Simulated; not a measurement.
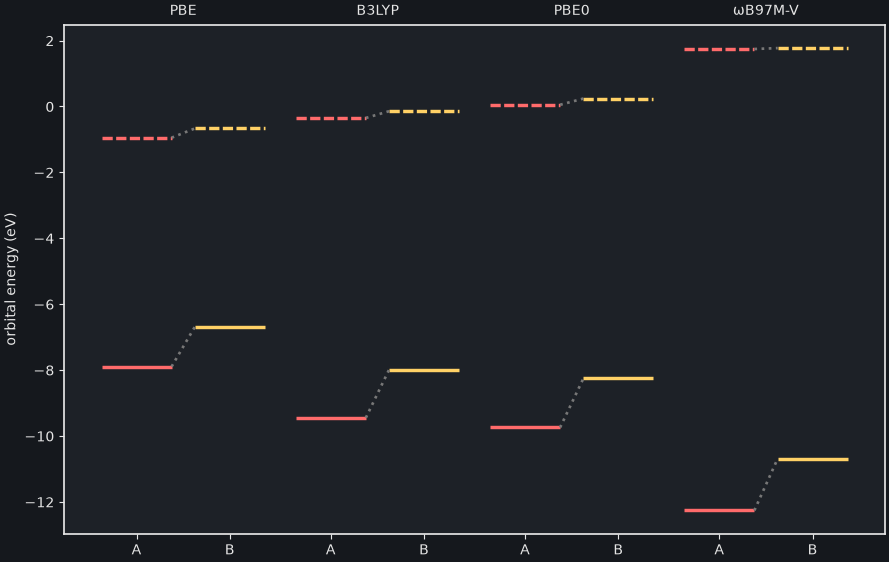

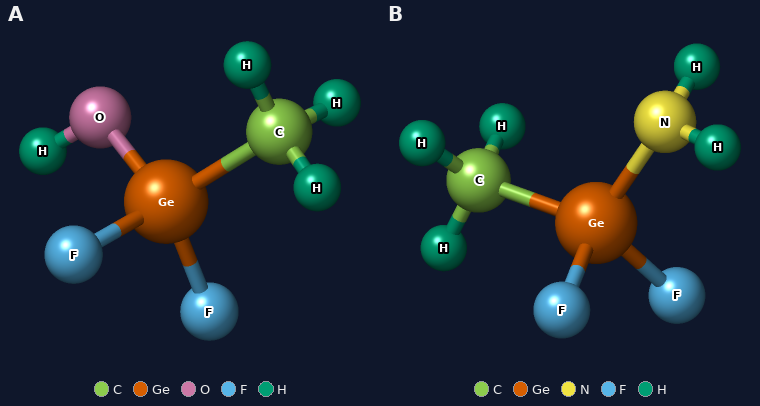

One change: A, CH₄F₂GeO (SMILES [CH3][Ge]([OH])([F])[F]), becomes B, CH₅F₂GeN (SMILES [CH3][Ge]([NH2])([F])[F]). OH on Ge is replaced by NH₂. HOMO (solid) and LUMO (dashed) computed in def2-TZVPP at PBE0-D4/def2-TZVP geometries, both minima by their frequencies, gas phase. Empty levels above zero depend strongly on the basis.

What does the change do to HOMO and LUMO?

PBE: the HOMO rises by 1.21 eV, the LUMO rises by 0.28 eV, and the separation goes from 6.95 to 6.02 eV. B3LYP: the HOMO rises by 1.46 eV, the LUMO rises by 0.21 eV, and the separation goes from 9.10 to 7.84 eV. PBE0: the HOMO rises by 1.49 eV, the LUMO rises by 0.19 eV, and the separation goes from 9.79 to 8.49 eV. ωB97M-V: the HOMO rises by 1.57 eV, the LUMO rises by 0.03 eV, and the separation goes from 14.00 to 12.46 eV.

Do the functionals agree on the effect?

They agree on the direction for both levels; the HOMO shift lies between 1.21 and 1.57 eV and the LUMO shift between 0.03 and 0.28 eV, while the separations themselves differ by up to 7.1 eV between functionals.
